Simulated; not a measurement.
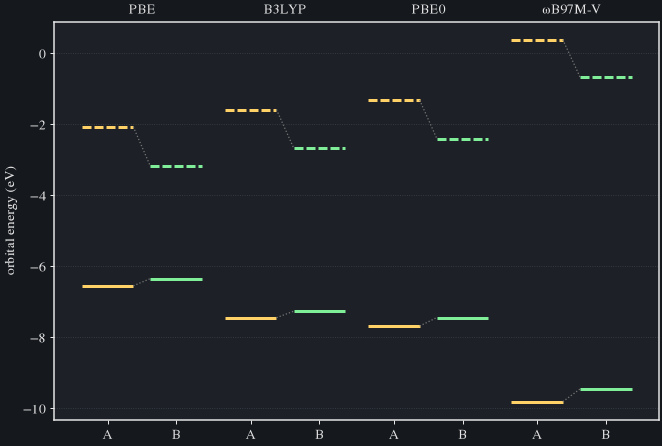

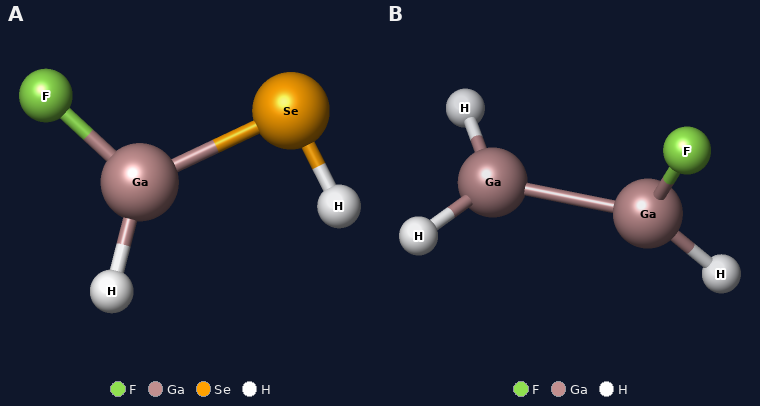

One change: A, GaH₂SeF (SMILES [F][GaH][SeH]), becomes B, Ga₂H₃F (SMILES [F][GaH][GaH2]). SeH on Ga is replaced by GaH₂. HOMO (solid) and LUMO (dashed) computed in def2-TZVPP at PBE0-D4/def2-TZVP geometries, both minima by their frequencies, gas phase. Empty levels above zero depend strongly on the basis.

### What does the change do to HOMO and LUMO?

PBE: the HOMO rises by 0.20 eV, the LUMO falls by 1.12 eV, and the separation goes from 4.48 to 3.16 eV. B3LYP: the HOMO rises by 0.18 eV, the LUMO falls by 1.08 eV, and the separation goes from 5.86 to 4.60 eV. PBE0: the HOMO rises by 0.24 eV, the LUMO falls by 1.08 eV, and the separation goes from 6.36 to 5.04 eV. ωB97M-V: the HOMO rises by 0.36 eV, the LUMO falls by 1.05 eV, and the separation goes from 10.20 to 8.79 eV.

### Do the functionals agree on the effect?

They agree on the direction for both levels; the HOMO shift lies between 0.18 and 0.36 eV and the LUMO shift between −1.12 and −1.05 eV, while the separations themselves differ by up to 5.7 eV between functionals.
